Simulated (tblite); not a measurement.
# Run report: SiHSCl$_{3}$, geometry relaxation

The run: geometry relaxation of SiHSCl$_{3}$, SMILES S[Si](Cl)(Cl)Cl. Method and program: GFN2-xTB geometry optimisation, gas phase (tblite 0.8.0).

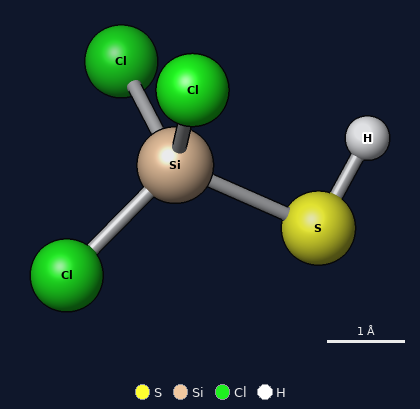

Figure 1. The starting structure (ball-and-stick view, seen at a tilt).

**Input**
```
{"job": {"xc": "GFN2-xTB", "basis": "xTB", "kind": "relax"}, "charge": 0, "multiplicity": 1}
S      1.571500    -0.796400    -0.301900
Si    -0.422800    -0.074000    -0.044900
Cl    -0.734000     1.597400    -1.136200
Cl    -0.764400     0.417200     1.902700
Cl    -1.810700    -1.459000    -0.575500
H      2.163400     0.316800     0.134200
```

The first line tells a small driver script what to run in tblite; the rest is the geometry in Å.

Launched with:
```bash
OMP_NUM_THREADS=1 python <driver script> task.json out
```

**Log**
```
step      E/eV     max force
  0    -524.48678    0.738
  1    -524.49589    0.448
  2    -524.50224    0.175
  3    -524.50350    0.185
  4    -524.50935    0.199
  5    -524.51185    0.162
  6    -524.51286    0.063
  7    -524.51310    0.044
  8    -524.51330    0.054
  9    -524.51359    0.056
 10    -524.51392    0.071
 11    -524.51419    0.062
 12    -524.51437    0.042
 13    -524.51449    0.040
 14    -524.51449    0.040
 15    -524.51455    0.030
 16    -524.51466    0.029
 17    -524.51470    0.027
 18    -524.51478    0.028
 19    -524.51482    0.019
 20    -524.51484    0.013
 21    -524.51485    0.015
 22    -524.51487    0.015
 23    -524.51488    0.016
 24    -524.51490    0.016
 25    -524.51492    0.013
 26    -524.51493    0.014
 27    -524.51494    0.009
 28    -524.51494    0.004
```

**Trajectory as extended XYZ (Å, eV, eV/Å), 12 frames, from step=0 to step=28**
```
6
Properties=species:S:1:pos:R:3:forces:R:3 step=0 energy=-524.48678
S     1.5715   -0.7964   -0.3019    0.2250  -0.0330  -0.0140
Si   -0.4228   -0.0740   -0.0449   -0.7060   0.0560   0.2070
Cl   -0.7340    1.5974   -1.1362    0.0630   0.0160  -0.0590
Cl   -0.7644    0.4172    1.9027    0.1020  -0.0580  -0.1230
Cl   -1.8107   -1.4590   -0.5755    0.3640   0.1320   0.0340
H     2.1634    0.3168    0.1342   -0.0480  -0.1140  -0.0440
6
Properties=species:S:1:pos:R:3:forces:R:3 step=2 energy=-524.50224
S     1.5766   -0.7976   -0.3025   -0.1750   0.0050   0.0000
Si   -0.4489   -0.0712   -0.0366   -0.0140   0.0860   0.0350
Cl   -0.7310    1.5985   -1.1392    0.0400   0.0270  -0.0520
Cl   -0.7599    0.4150    1.8990    0.0470   0.0000   0.0770
Cl   -1.7955   -1.4553   -0.5749    0.1020  -0.0960  -0.0510
H     2.1618    0.3126    0.1326    0.0000  -0.0210  -0.0090
6
Properties=species:S:1:pos:R:3:forces:R:3 step=5 energy=-524.51185
S     1.5429   -0.7961   -0.3022   -0.0480   0.0340   0.0170
Si   -0.4725   -0.0492   -0.0236    0.1450   0.0090  -0.0720
Cl   -0.7200    1.6060   -1.1533   -0.0260   0.0330   0.0030
Cl   -0.7463    0.4142    1.9156   -0.0310   0.0470   0.1030
Cl   -1.7598   -1.4747   -0.5862   -0.0020  -0.0630  -0.0270
H     2.1589    0.3018    0.1283   -0.0380  -0.0610  -0.0240
6
Properties=species:S:1:pos:R:3:forces:R:3 step=7 energy=-524.51310
S     1.5353   -0.7951   -0.3017    0.0290  -0.0320  -0.0090
Si   -0.4704   -0.0452   -0.0242    0.0080  -0.0020  -0.0030
Cl   -0.7194    1.6087   -1.1554   -0.0310   0.0240   0.0170
Cl   -0.7455    0.4161    1.9222   -0.0260   0.0290   0.0030
Cl   -1.7539   -1.4804   -0.5892    0.0370   0.0040   0.0010
H     2.1570    0.2979    0.1267   -0.0170  -0.0230  -0.0090
6
Properties=species:S:1:pos:R:3:forces:R:3 step=10 energy=-524.51392
S     1.5370   -0.8011   -0.3032   -0.0190  -0.0310  -0.0110
Si   -0.4661   -0.0438   -0.0250   -0.0210   0.0200   0.0430
Cl   -0.7255    1.6141   -1.1520   -0.0100  -0.0100   0.0330
Cl   -0.7506    0.4227    1.9246   -0.0020   0.0050  -0.0710
Cl   -1.7451   -1.4822   -0.5904    0.0260   0.0030   0.0010
H     2.1534    0.2922    0.1244    0.0270   0.0130   0.0050
6
Properties=species:S:1:pos:R:3:forces:R:3 step=12 energy=-524.51437
S     1.5355   -0.8065   -0.3047   -0.0330   0.0240   0.0100
Si   -0.4658   -0.0406   -0.0226    0.0080   0.0000   0.0020
Cl   -0.7299    1.6176   -1.1483   -0.0020  -0.0140   0.0300
Cl   -0.7536    0.4278    1.9230   -0.0010   0.0090  -0.0340
Cl   -1.7353   -1.4843   -0.5918   -0.0020  -0.0090  -0.0030
H     2.1523    0.2879    0.1227    0.0300  -0.0100  -0.0040
6
Properties=species:S:1:pos:R:3:forces:R:3 step=15 energy=-524.51455
S     1.5340   -0.8068   -0.3046   -0.0150   0.0200   0.0080
Si   -0.4657   -0.0399   -0.0220    0.0000  -0.0090  -0.0110
Cl   -0.7310    1.6179   -1.1463   -0.0030  -0.0020   0.0180
Cl   -0.7543    0.4293    1.9213   -0.0040   0.0120  -0.0080
Cl   -1.7332   -1.4851   -0.5922   -0.0060  -0.0100  -0.0030
H     2.1533    0.2865    0.1222    0.0280  -0.0110  -0.0040
6
Properties=species:S:1:pos:R:3:forces:R:3 step=17 energy=-524.51470
S     1.5325   -0.8048   -0.3038    0.0130  -0.0200  -0.0070
Si   -0.4659   -0.0409   -0.0231   -0.0240   0.0030   0.0130
Cl   -0.7314    1.6178   -1.1442   -0.0070   0.0100   0.0050
Cl   -0.7548    0.4307    1.9204   -0.0050   0.0070  -0.0110
Cl   -1.7339   -1.4863   -0.5926    0.0000  -0.0070  -0.0020
H     2.1566    0.2854    0.1218    0.0230   0.0070   0.0030
6
Properties=species:S:1:pos:R:3:forces:R:3 step=20 energy=-524.51484
S     1.5327   -0.8044   -0.3036    0.0060  -0.0020  -0.0010
Si   -0.4684   -0.0416   -0.0230    0.0100   0.0020  -0.0020
Cl   -0.7330    1.6191   -1.1416   -0.0090   0.0060  -0.0010
Cl   -0.7562    0.4332    1.9186   -0.0090   0.0050   0.0080
Cl   -1.7345   -1.4885   -0.5933    0.0050  -0.0010   0.0000
H     2.1624    0.2843    0.1214   -0.0030  -0.0100  -0.0040
6
Properties=species:S:1:pos:R:3:forces:R:3 step=22 energy=-524.51487
S     1.5336   -0.8050   -0.3038   -0.0120  -0.0010   0.0000
Si   -0.4683   -0.0414   -0.0229    0.0140   0.0020  -0.0050
Cl   -0.7341    1.6200   -1.1412   -0.0050  -0.0040   0.0040
Cl   -0.7573    0.4340    1.9188   -0.0060   0.0020   0.0010
Cl   -1.7340   -1.4890   -0.5935    0.0100   0.0040   0.0020
H     2.1633    0.2833    0.1210    0.0000  -0.0040  -0.0020
6
Properties=species:S:1:pos:R:3:forces:R:3 step=25 energy=-524.51492
S     1.5334   -0.8060   -0.3042   -0.0060  -0.0030  -0.0010
Si   -0.4668   -0.0407   -0.0230   -0.0090   0.0060   0.0080
Cl   -0.7371    1.6212   -1.1398    0.0010  -0.0060   0.0030
Cl   -0.7603    0.4360    1.9189    0.0010  -0.0040  -0.0120
Cl   -1.7317   -1.4894   -0.5936    0.0110   0.0060   0.0020
H     2.1656    0.2809    0.1201    0.0020   0.0000   0.0000
6
Properties=species:S:1:pos:R:3:forces:R:3 step=28 energy=-524.51494
S     1.5327   -0.8065   -0.3044   -0.0010   0.0020   0.0000
Si   -0.4667   -0.0399   -0.0225   -0.0030   0.0020   0.0010
Cl   -0.7382    1.6213   -1.1391    0.0010   0.0020  -0.0030
Cl   -0.7614    0.4365    1.9182    0.0010   0.0000   0.0030
Cl   -1.7298   -1.4892   -0.5935    0.0020  -0.0030  -0.0010
H     2.1665    0.2798    0.1197    0.0000  -0.0020  -0.0010
```

**Results in brief**

| quantity | value |
| --- | --- |
| outcome | converged |
| total energy | −524.5149 eV |
| hardware | 1 CPU thread, shared host |
| peak memory | 0.18 GiB |

The GFN2-xTB geometry optimisation behind this (6 atoms in its input) took 0.19 s (wall time) on one thread of Intel Xeon 6975P-C. The machine was shared with other jobs.
